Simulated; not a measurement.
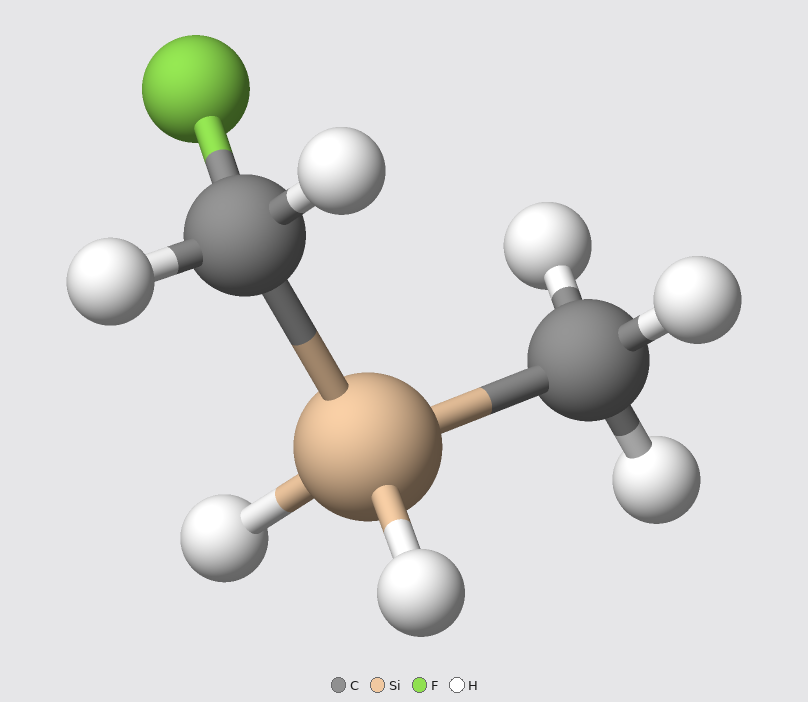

Simulated data, not a measurement (program: the program).

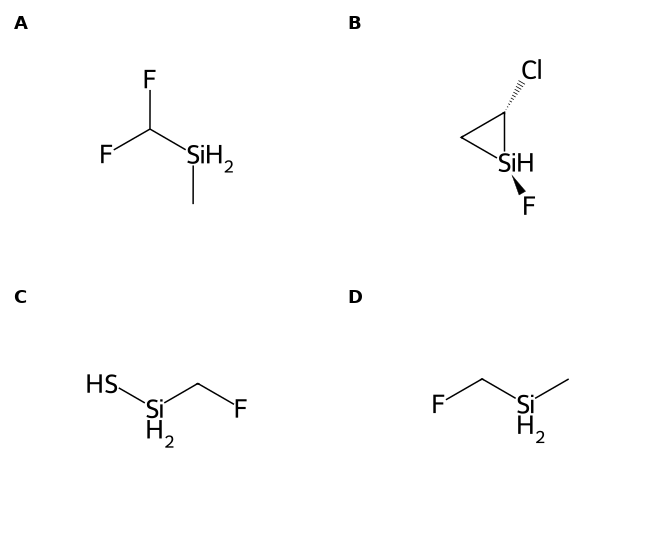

> The first picture shows one of the molecules drawn in the second. Which?

D, `C[SiH2]CF`.

Time and hardware: 4 timed runs behind this needed 4.8 to 29 s of wall time each, on 2 to 4 threads of various Arm Neoverse and Intel Xeon processors. Shared hosts; development build.
